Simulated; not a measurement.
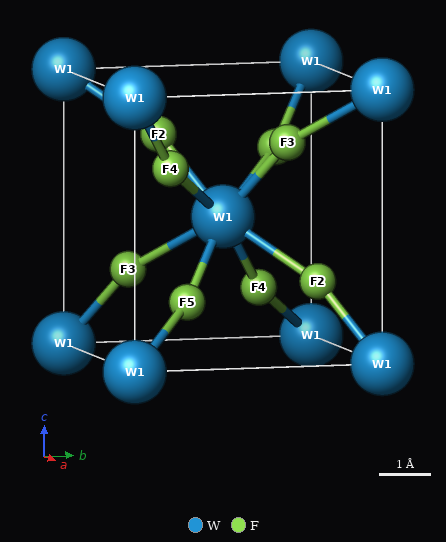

*The structure as given in the input (ball-and-stick view of the cell 2 times as large as that of the calculation, set on its symmetry axes, seen slightly off an axis; atoms are numbered from 1 in the order of the input). An atom can appear more than once, as a periodic image.*

Geometry relaxation of WF4 (part 1 of 2)

System: WF4 (I-42m, 5 atoms in the cell).
Method: DFT PBE, scalar-relativistic, plane waves, PAW, spin-polarised.

The structure was made by a generator, so it may or may not be a known phase. Figures and captions count atoms from 1; the log counts them from 0 in places.

## Log
```
band count auto-derived: 28 (N_el = 42.0; filled up to band 21; 26 by the electrons, moments and atoms)
Engine: dft, aarch64-unknown-linux-gnu
Pseudopotentials: kind: paw
Pseudopotential: W, paw, valence charge 14, recommended cutoff 420 eV (normal), W.paw
Pseudopotential: F, paw, valence charge 7, recommended cutoff 420 eV (normal), F.paw
Functional definition: PBE
  parameter kappa = 0.804
  parameter beta = 0.06672455060314922
  exchange = pbe_x(kappa = kappa, mu = beta*pi^2/3)
  correlation = pbe_c(beta = beta)
Crystal: 5 atoms, lattice volume = 70.710 Å³
Basis set: ecut = 420 eV, 1401 PW (Γ), exchange–correlation on 64×64×64 points (8 copies of the dense FFT grid, shifted against one another)
Bands: 28, of which v1, the nominal top of the filled ones, is band 21 counted from 1 (20 counted from 0)
Symmetry: 8 space group operations
Space group: I-42m (ITA 121), of the structure as read, at distance tolerance 4.1e-5 Å
k-points: 30 of 216 (time reversal used)
Non-local potential: W, projectors of the file, l = 0: 3, l = 1: 2, l = 2: 2, l = 3: 1
Non-local potential: F, projectors of the file, l = 0: 2, l = 1: 2, l = 2: 1
PAW form: soft (Blöchl's): semilocal exchange-correlation on the pseudo side does not see the compensation charge
PAW one-centre angular grid: W, 590 points (default); XC on 64 Gauss nodes
PAW one-centre angular grid: F, 110 points (default); XC on 64 Gauss nodes
Initial density: superposition of atomic densities (chi_scale 0.1, normalization cell, long waves kept (reshape's long-wave potential 0.01 eV rms))
Initial wavefunctions: pseudopotential atomic-orbital guess
Functional: x = pbe(κ = 0.804, μ = 0.2195149727645171), c = pbe(β = 0.06672455060314922)
SCF iter   1: F=—  HF=-13615.908713 eV  |F-HF|=—  |Δ(HF+E_count)|=         —  Δρ=3.75e-2 (↑3.75e-2 ↓3.75e-2)  dr2=1.48e0  dr2_m=0.00e0  M=0.000 μB ∫|m|=0.000 μB  β_m=0.30  ethr=3.10e-3  ⟨swp⟩=6.0  Hψ=3884  notcnv=0
preconditioner: auto → Kerker (q_TF=auto, 2.501 Å⁻¹)  [metal: Δε(μ)=0.005 eV  Ē_g=12.875 eV  σ=0.100 eV  W_gap=0.03  n_scr=18 (ndim 8)  ℏωp=25.7 eV  f_vac=0.089  D(μ)=7.39/eV (n_scr^D=86)]
spin=Collinear: Kerker preconditioning applied to the charge; magnetization (m = ρ↑ − ρ↓) channel mixes plain (no charge-response kernel on spin).
SCF iter   2: F=—  HF=-13615.430358 eV  |F-HF|=—  |Δ(HF+E_count)|=   4.78e-1  Δρ=5.23e-2 (↑5.23e-2 ↓3.65e-2)  dr2=4.53e-1  dr2_m=1.01e0  M=2.000 μB ∫|m|=2.000 μB  ethr=3.10e-3  ⟨swp⟩=2.0  Hψ=1208  notcnv=0  defer=39
Mixer restart at iter 2: flushing history
SCF iter   3: F=—  HF=-13616.307341 eV  |F-HF|=—  |Δ(HF+E_count)|=         —  Δρ=2.52e-2 (↑2.52e-2 ↓2.12e-2)  dr2=4.68e-1  dr2_m=2.10e-2  M=2.000 μB ∫|m|=2.048 μB  β_m=0.30  ethr=1.08e-3  ⟨swp⟩=4.0  Hψ=4292  notcnv=0  defer=117
preconditioner: auto → Resta (q_TF=auto, 2.501 Å⁻¹)  ε∞=4.8  [insulator: Δε(μ)=0.131 eV  Ē_g=13.254 eV  σ=0.100 eV  W_gap=0.64  n_scr=18 (ndim 8)  ℏωp=25.7 eV  f_vac=0.095  D(μ)=0.08/eV (n_scr^D=0)  ε∞_Penn≈4.8]
spin=Collinear: Resta preconditioning applied to the charge; magnetization (m = ρ↑ − ρ↓) channel mixes plain (no charge-response kernel on spin).
SCF iter   4: F=—  HF=-13616.291709 eV  |F-HF|=—  |Δ(HF+E_count)|=   1.56e-2  Δρ=1.77e-2 (↑1.77e-2 ↓1.52e-2)  dr2=2.41e-1  dr2_m=1.18e-2  M=2.000 μB ∫|m|=2.054 μB  β_m=0.65  ethr=1.08e-3  ⟨swp⟩=2.0  Hψ=2406  notcnv=0  defer=119
SCF iter   5: F=—  HF=-13616.306732 eV  |F-HF|=—  |Δ(HF+E_count)|=   1.50e-2  Δρ=2.76e-3 (↑2.76e-3 ↓1.94e-3)  dr2=6.17e-3  dr2_m=3.66e-4  M=2.000 μB ∫|m|=2.076 μB  β_m=0.69  ethr=5.74e-4  ⟨swp⟩=2.5  Hψ=3056  notcnv=0  defer=120
SCF iter   6: F=—  HF=-13616.309782 eV  |F-HF|=—  |Δ(HF+E_count)|=   3.05e-3  Δρ=1.37e-3 (↑7.86e-4 ↓1.37e-3)  dr2=3.28e-3  dr2_m=9.92e-5  M=2.000 μB ∫|m|=2.080 μB  β_m=0.66  ethr=1.47e-5  ⟨swp⟩=2.0  Hψ=2509  notcnv=0  defer=121
SCF iter   7: F=—  HF=-13616.310289 eV  |F-HF|=—  |Δ(HF+E_count)|=   5.06e-4  Δρ=3.04e-4 (↑2.45e-4 ↓3.04e-4)  dr2=1.63e-4  dr2_m=1.50e-5  M=2.000 μB ∫|m|=2.083 μB  β_m=0.83  ethr=7.82e-6  ⟨swp⟩=2.1  Hψ=2361  notcnv=0  defer=121
SCF iter   8: F=—  HF=-13616.310624 eV  |F-HF|=—  |Δ(HF+E_count)|=   3.36e-4  Δρ=6.31e-5 (↑6.31e-5 ↓5.69e-5)  dr2=1.32e-5  dr2_m=4.06e-7  M=2.000 μB ∫|m|=2.084 μB  β_m=0.91  ethr=3.88e-7  ⟨swp⟩=2.0  Hψ=2384  notcnv=0  defer=121
SCF iter   9: F=—  HF=-13616.310657 eV  |F-HF|=—  |Δ(HF+E_count)|=   3.23e-5  Δρ=1.25e-5 (↑1.25e-5 ↓1.13e-5)  dr2=6.68e-7  dr2_m=8.31e-9  M=2.000 μB ∫|m|=2.084 μB  β_m=0.96  ethr=3.14e-8  ⟨swp⟩=2.0  Hψ=2274  notcnv=0  defer=121
SCF iter  10: F=-13616.310658 eV  HF=-13616.310658 eV  |F-HF|=1.46e-8  |Δ(HF+E_count)|=   1.28e-6  Δρ=2.20e-6 (↑2.20e-6 ↓2.12e-6)  dr2=1.58e-8  dr2_m=7.03e-10  M=2.000 μB ∫|m|=2.084 μB  ethr=2.38e-10  ⟨swp⟩=8.4  Hψ=7820  notcnv=0
SCF 1 converged in 10 iterations: F = -13616.310658 eV  dr2 = 1.58e-8
  greatest PAW one-centre occupation: 1.000 electrons in one spin orbital (limit 2), on the W atom at site 0 (counted from 0), in its partial waves of l = 0
relax step   1: F+E_penalty+E_count = -13616.31065790 eV  Δ(F+E_penalty+E_count) = +0.000e0 eV  max|allowed force component| = 1.233e0 eV/Å  Δτ_max = 0.0000 Å  P = -21.950 GPa  Ω = 70.710 Å³  (10 SCF iters, dr2 threshold 1.00e-7 eV, accepted)
Crystal: 5 atoms, lattice volume = 64.573 Å³
Basis set: ecut = 420 eV, 1285 PW (Γ), exchange–correlation on 64×64×64 points (8 copies of the dense FFT grid, shifted against one another)
Initial density: handed on by an earlier stage of this run
Initial wavefunctions: those handed on with the density
iter 1 solved again at ethr=2.64e-4 eV; its pass at ethr=3.10e-3 eV (dr2=1.11e-1 eV) is discarded
SCF iter   1: F=—  HF=-13617.336372 eV  |F-HF|=—  |Δ(HF+E_count)|=         —  Δρ=8.80e-3 (↑8.80e-3 ↓6.23e-3)  dr2=1.12e-1  dr2_m=7.03e-3  M=2.000 μB ∫|m|=2.052 μB  β_m=0.30  ethr=2.64e-4  ⟨swp⟩=1.1  Hψ=8455  notcnv=0
preconditioner: auto → Resta (q_TF=auto, 2.540 Å⁻¹)  ε∞=4.5  [insulator: Δε(μ)=0.147 eV  Ē_g=14.307 eV  σ=0.100 eV  W_gap=0.66  n_scr=18 (ndim 8)  ℏωp=26.9 eV  f_vac=0.106  D(μ)=0.08/eV (n_scr^D=0)  ε∞_Penn≈4.5]
spin=Collinear: Resta preconditioning applied to the charge; magnetization (m = ρ↑ − ρ↓) channel mixes plain (no charge-response kernel on spin).
SCF iter   2: F=—  HF=-13617.320908 eV  |F-HF|=—  |Δ(HF+E_count)|=   1.55e-2  Δρ=6.34e-3 (↑6.34e-3 ↓4.18e-3)  dr2=4.77e-2  dr2_m=3.56e-3  M=2.000 μB ∫|m|=2.053 μB  β_m=0.58  ethr=2.64e-4  ⟨swp⟩=1.0  Hψ=1680  notcnv=0
SCF iter   3: F=—  HF=-13617.312962 eV  |F-HF|=—  |Δ(HF+E_count)|=   7.95e-3  Δρ=1.38e-3 (↑1.36e-3 ↓1.38e-3)  dr2=3.14e-3  dr2_m=1.34e-4  M=2.000 μB ∫|m|=2.056 μB  β_m=0.57  ethr=1.14e-4  ⟨swp⟩=2.2  Hψ=2863  notcnv=0
SCF iter   4: F=—  HF=-13617.313024 eV  |F-HF|=—  |Δ(HF+E_count)|=   6.22e-5  Δρ=5.88e-4 (↑5.88e-4 ↓4.09e-4)  dr2=4.92e-4  dr2_m=2.15e-5  M=2.000 μB ∫|m|=2.056 μB  β_m=0.74  ethr=7.48e-6  ⟨swp⟩=2.1  Hψ=2291  notcnv=0
SCF iter   5: F=—  HF=-13617.313244 eV  |F-HF|=—  |Δ(HF+E_count)|=   2.20e-4  Δρ=9.91e-5 (↑9.91e-5 ↓9.43e-5)  dr2=2.32e-5  dr2_m=5.45e-7  M=2.000 μB ∫|m|=2.056 μB  β_m=0.87  ethr=1.17e-6  ⟨swp⟩=2.8  Hψ=3002  notcnv=0
SCF iter   6: F=—  HF=-13617.313281 eV  |F-HF|=—  |Δ(HF+E_count)|=   3.63e-5  Δρ=2.09e-5 (↑2.09e-5 ↓2.07e-5)  dr2=1.25e-6  dr2_m=2.17e-8  M=2.000 μB ∫|m|=2.056 μB  β_m=0.94  ethr=5.53e-8  ⟨swp⟩=2.1  Hψ=2400  notcnv=0
iter 7 did not close the SCF: its close was put off until two iterations running show no level that it waits for move by more than its bar (scf_convergence_deferred on its scf_iter line)
SCF iter   7: F=-13617.313284 eV  HF=-13617.313284 eV  |F-HF|=9.87e-8  |Δ(HF+E_count)|=   2.99e-6  Δρ=4.75e-6 (↑4.41e-6 ↓4.75e-6)  dr2=4.39e-8  dr2_m=1.41e-9  M=2.000 μB ∫|m|=2.056 μB  β_m=0.97  ethr=1.19e-9  ⟨swp⟩=7.0  Hψ=6926  notcnv=0
iter 8 did not close the SCF: its close was put off until two iterations running show no level that it waits for move by more than its bar (scf_convergence_deferred on its scf_iter line)
SCF iter   8: F=-13617.313284 eV  HF=-13617.313284 eV  |F-HF|=1.44e-9  |Δ(HF+E_count)|=   1.13e-7  Δρ=6.23e-7 (↑6.23e-7 ↓5.60e-7)  dr2=7.54e-10  dr2_m=2.96e-11  M=2.000 μB ∫|m|=2.056 μB  β_m=0.98  ethr=1.04e-10  ⟨swp⟩=2.3  Hψ=4959  notcnv=0
SCF iter   9: F=-13617.313284 eV  HF=-13617.313284 eV  |F-HF|=5.64e-11  |Δ(HF+E_count)|=   1.63e-9  Δρ=1.20e-7 (↑1.20e-7 ↓1.11e-7)  dr2=4.94e-11  dr2_m=6.12e-13  M=2.000 μB ∫|m|=2.056 μB  ethr=1.80e-12  ⟨swp⟩=1.0  Hψ=4486  notcnv=0
SCF 2 converged in 9 iterations: F = -13617.313284 eV  dr2 = 4.94e-11
[... from here on the iterations of each SCF are left out, up to the last one ...]
relax step   2: F+E_penalty+E_count = -13617.31328377 eV  Δ(F+E_penalty+E_count) = -1.003e0 eV  max|allowed force component| = 7.611e-1 eV/Å  Δτ_max = 0.0339 Å  P = -11.790 GPa  Ω = 64.573 Å³  energy of the carried Pulay correction = +2.847e-2 eV  (9 SCF iters, dr2 threshold 5.00e-7 eV, accepted)
Crystal: 5 atoms, lattice volume = 60.454 Å³
Basis set: ecut = 420 eV, 1197 PW (Γ), exchange–correlation on 64×64×64 points (8 copies of the dense FFT grid, shifted against one another)
preconditioner: auto → Resta (q_TF=auto, 2.568 Å⁻¹)  ε∞=4.3  [insulator: Δε(μ)=0.143 eV  Ē_g=15.427 eV  σ=0.100 eV  W_gap=0.63  n_scr=18 (ndim 8)  ℏωp=27.8 eV  f_vac=0.098  D(μ)=0.07/eV (n_scr^D=0)  ε∞_Penn≈4.3]
spin=Collinear: Resta preconditioning applied to the charge; magnetization (m = ρ↑ − ρ↓) channel mixes plain (no charge-response kernel on spin).
SCF 3 converged in 9 iterations: F = -13617.619989 eV  dr2 = 4.55e-11
relax step   3: F+E_penalty+E_count = -13617.61998917 eV  Δ(F+E_penalty+E_count) = -3.067e-1 eV  max|allowed force component| = 2.860e-1 eV/Å  Δτ_max = 0.0542 Å  P = +5.136 GPa  Ω = 60.454 Å³  energy of the carried Pulay correction = +4.908e-2 eV  (9 SCF iters, dr2 threshold 5.00e-7 eV, accepted)
Crystal: 5 atoms, lattice volume = 61.693 Å³
preconditioner: auto → none  [insulator: Δε(μ)=0.320 eV  Ē_g=15.333 eV  σ=0.100 eV  W_gap=0.97  n_scr=16 (ndim 8)  ℏωp=27.6 eV  f_vac=0.117  D(μ)=0.01/eV (n_scr^D=0)  ε∞_Penn≈4.2]
SCF 4 converged in 7 iterations: F = -13617.651283 eV  dr2 = 5.53e-10
relax step   4: F+E_penalty+E_count = -13617.65128285 eV  Δ(F+E_penalty+E_count) = -3.129e-2 eV  max|allowed force component| = 9.277e-2 eV/Å  Δτ_max = 0.0233 Å  P = -0.375 GPa  Ω = 61.693 Å³  energy of the carried Pulay correction = +4.275e-2 eV  (7 SCF iters, dr2 threshold 5.00e-7 eV, accepted)
Crystal: 5 atoms, lattice volume = 62.426 Å³
Basis set: ecut = 420 eV, 1213 PW (Γ), exchange–correlation on 64×64×64 points (8 copies of the dense FFT grid, shifted against one another)
preconditioner: auto → none  [insulator: Δε(μ)=0.357 eV  Ē_g=15.262 eV  σ=0.100 eV  W_gap=0.99  n_scr=16 (ndim 8)  ℏωp=27.4 eV  f_vac=0.119  D(μ)=0.00/eV (n_scr^D=0)  ε∞_Penn≈4.2]
SCF 5 converged in 7 iterations: F = -13617.652619 eV  dr2 = 1.94e-10
relax step   5: F+E_penalty+E_count = -13617.65261922 eV  Δ(F+E_penalty+E_count) = -1.336e-3 eV  max|allowed force component| = 7.154e-2 eV/Å  Δτ_max = 0.0144 Å  P = -0.190 GPa  Ω = 62.426 Å³  energy of the carried Pulay correction = +3.905e-2 eV  (7 SCF iters, dr2 threshold 5.00e-7 eV, accepted)
Crystal: 5 atoms, lattice volume = 64.519 Å³
Basis set: ecut = 420 eV, 1273 PW (Γ), exchange–correlation on 64×64×64 points (8 copies of the dense FFT grid, shifted against one another)
preconditioner: auto → none  [insulator: Δε(μ)=0.519 eV  Ē_g=15.195 eV  σ=0.100 eV  W_gap=1.00  n_scr=16 (ndim 8)  ℏωp=27.0 eV  f_vac=0.142  D(μ)=0.00/eV (n_scr^D=0)  ε∞_Penn≈4.1]
SCF 6 converged in 7 iterations: F = -13617.650312 eV  dr2 = 1.49e-9
relax step   6: F+E_penalty+E_count = -13617.65031249 eV  Δ(F+E_penalty+E_count) = +2.307e-3 eV  max|allowed force component| = 1.321e-2 eV/Å  Δτ_max = 0.0419 Å  P = +0.140 GPa  Ω = 64.519 Å³  energy of the carried Pulay correction = +2.874e-2 eV  (7 SCF iters, dr2 threshold 5.00e-7 eV, accepted)
Basis set: ecut = 420 eV, 1273 PW (Γ), exchange–correlation on 60×60×60 points (8 copies of the dense FFT grid, shifted against one another)
Initial wavefunctions: pseudopotential atomic-orbital guess (no wavefunctions were taken with the density)
preconditioner: auto → none  [insulator: Δε(μ)=0.478 eV  Ē_g=15.204 eV  σ=0.100 eV  W_gap=1.00  n_scr=16 (ndim 8)  ℏωp=27.0 eV  f_vac=0.137  D(μ)=0.00/eV (n_scr^D=0)  ε∞_Penn≈4.1]
SCF 7 converged in 6 iterations: F = -13617.640253 eV  dr2 = 2.78e-11
relax step   7: F+E_penalty+E_count = -13617.64025320 eV  Δ(F+E_penalty+E_count) = +1.006e-2 eV  max|allowed force component| = 1.404e-2 eV/Å  Δτ_max = 0.0000 Å  P = -0.270 GPa  Ω = 64.519 Å³  stress off target by 6.22e-1 GPa  SCF on the basis re-selected at this cell (its energy is not comparable with the rows above)  (6 SCF iters)
basis re-selected at this cell: Δ(F+E_penalty+E_count) = +1.006e-2 eV, ΔP = -0.410 GPa vs the last step (what re-selecting the basis moved, of the pressure what is left beyond the Pulay correction that the steps carried, after the strain that the cell walked since its last selection, with what the two solves' SCF thresholds leave and, on support functions, any second-order correction that the steps lacked; it is no measure of the basis error at this ecutwfc). The dense FFT grid was sized anew with the basis: this SCF ran on 30×30×30 points, the steps before it on 32×32×32, so part of this shift can come from that change (see relax.cell in the input reference). This SCF's stress stands 6.22e-1 GPa from its target on what of the cell is left free (relax.cell.stress_tol is 4.00e-1 GPa) and its largest allowed force component is 1.40e-2 eV/Å (relax.f_tol is 4.00e-2 eV/Å): not within both, so this SCF does not close the relaxation
Crystal: 5 atoms, lattice volume = 63.909 Å³
Basis set: ecut = 420 eV, 1249 PW (Γ), exchange–correlation on 60×60×60 points (8 copies of the dense FFT grid, shifted against one another)
preconditioner: auto → none  [insulator: Δε(μ)=0.428 eV  Ē_g=15.235 eV  σ=0.100 eV  W_gap=1.00  n_scr=16 (ndim 8)  ℏωp=27.1 eV  f_vac=0.129  D(μ)=0.00/eV (n_scr^D=0)  ε∞_Penn≈4.2]
SCF 8 converged in 6 iterations: F = -13617.643770 eV  dr2 = 9.34e-9
relax step   8: F+E_penalty+E_count = -13617.64377034 eV  Δ(F+E_penalty+E_count) = -3.517e-3 eV  max|allowed force component| = 5.663e-3 eV/Å  Δτ_max = 0.0158 Å  P = -0.045 GPa  Ω = 63.909 Å³  energy of the carried Pulay correction = +2.795e-3 eV  (6 SCF iters, dr2 threshold 5.00e-7 eV, accepted)
iter 1 solved again at ethr=6.90e-9 eV; its pass at ethr=3.10e-3 eV (dr2=2.90e-6 eV) is discarded
SCF iter   1: F=—  HF=-13617.641382 eV  |F-HF|=—  |Δ(HF+E_count)|=         —  Δρ=5.24e-5 (↑5.24e-5 ↓4.71e-5)  dr2=8.73e-7  dr2_m=1.25e-8  M=2.000 μB ∫|m|=2.043 μB  β_m=0.30  ethr=6.90e-9  ⟨swp⟩=3.3  Hψ=12766  notcnv=0
preconditioner: auto → none  [insulator: Δε(μ)=0.441 eV  Ē_g=15.237 eV  σ=0.100 eV  W_gap=1.00  n_scr=16 (ndim 8)  ℏωp=27.1 eV  f_vac=0.131  D(μ)=0.00/eV (n_scr^D=0)  ε∞_Penn≈4.2]
SCF iter   2: F=—  HF=-13617.641382 eV  |F-HF|=—  |Δ(HF+E_count)|=   1.60e-7  Δρ=3.22e-5 (↑3.22e-5 ↓2.98e-5)  dr2=3.25e-7  dr2_m=8.63e-9  M=2.000 μB ∫|m|=2.043 μB  β_m=0.46  ethr=2.08e-9  ⟨swp⟩=2.9  Hψ=2917  notcnv=0
SCF iter   3: F=—  HF=-13617.641382 eV  |F-HF|=—  |Δ(HF+E_count)|=   3.56e-7  Δρ=1.42e-5 (↑1.42e-5 ↓1.20e-5)  dr2=1.12e-7  dr2_m=1.59e-9  M=2.000 μB ∫|m|=2.043 μB  β_m=0.44  ethr=7.73e-10  ⟨swp⟩=2.4  Hψ=2411  notcnv=0
SCF iter   4: F=-13617.641382 eV  HF=-13617.641382 eV  |F-HF|=1.87e-9  |Δ(HF+E_count)|=   3.95e-8  Δρ=2.26e-6 (↑1.68e-6 ↓2.26e-6)  dr2=2.24e-9  dr2_m=3.23e-10  M=2.000 μB ∫|m|=2.043 μB  ethr=7.62e-12  ⟨swp⟩=3.2  Hψ=6959  notcnv=0
SCF 9 converged in 4 iterations: F = -13617.641382 eV  dr2 = 2.24e-9
relax step   9: F+E_penalty+E_count = -13617.64138228 eV  Δ(F+E_penalty+E_count) = +2.388e-3 eV  max|allowed force component| = 5.841e-3 eV/Å  Δτ_max = 0.0000 Å  P = -0.113 GPa  Ω = 63.909 Å³  stress off target by 1.42e-1 GPa  SCF on the basis re-selected at this cell (its energy is not comparable with the rows above)  (4 SCF iters)
```

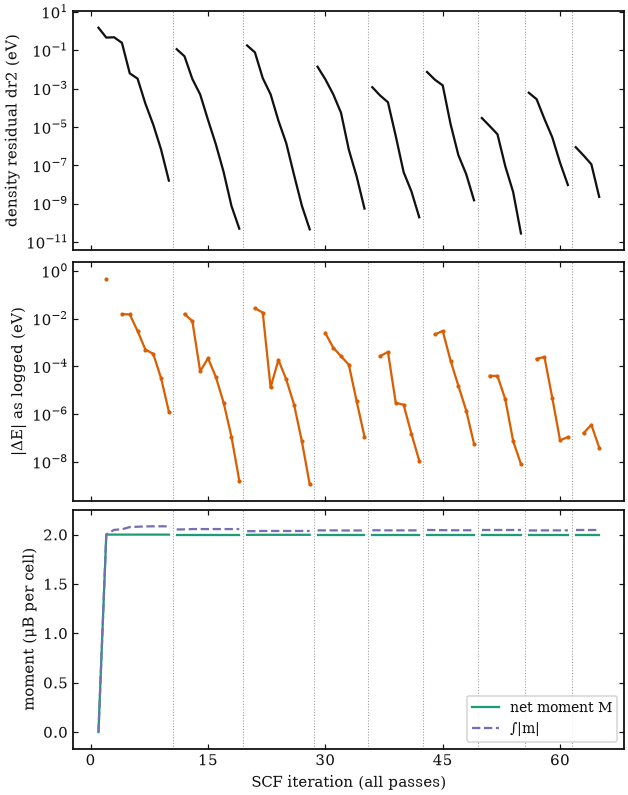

*Convergence of the self-consistent field: density residual dr2, size of the energy change and magnetic moment against the SCF iteration. The dotted lines part the SCF passes of the relaxation: geometry steps, rejected trials and re-solves on a re-selected basis.*

The 9 passes take 4 to 10 iterations each, 65 in all. The net moment goes from 0.0 to 2.0 μB per cell.

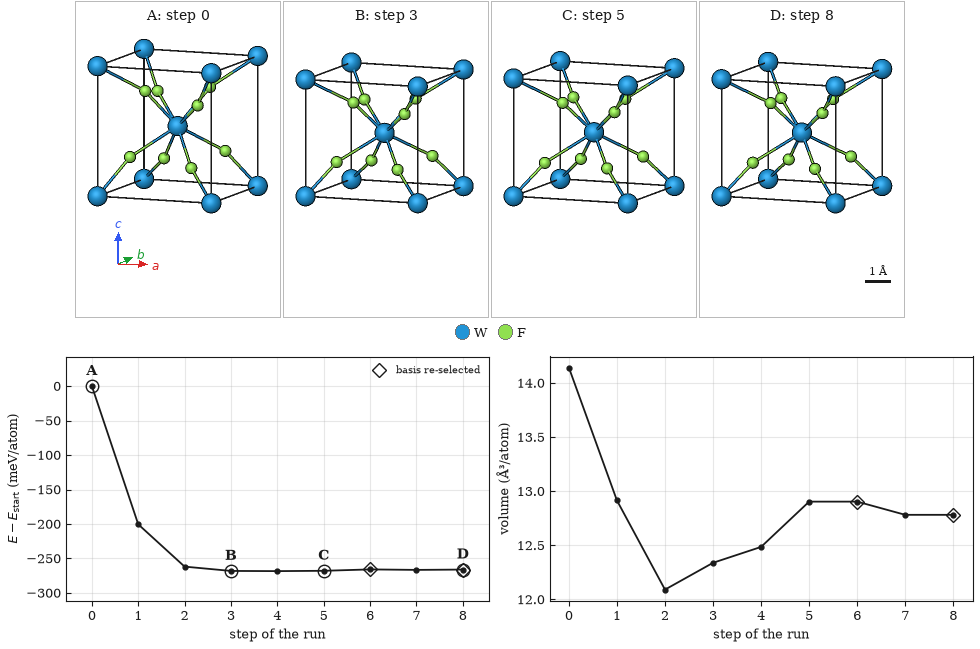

*Frames of the relaxation (ball-and-stick view of the cell 2 times as large as that of the calculation, set on its symmetry axes, seen slightly off an axis) above the curves, on which the letters mark them (the first geometry is step 0 here and step 1 in the log).*

The PBE cell relaxation behind this (5 atoms in its input) needed 96 s of wall time on one thread of Arm Neoverse V2, with a peak memory of 0.42 GiB. Launch command: `dft run input.yaml --threads 1 --pin off --max-ram 2560MiB --backend cpu --events-out ev --progress --plain --runs-dir out`. The host was shared with other jobs. The program was a development build.
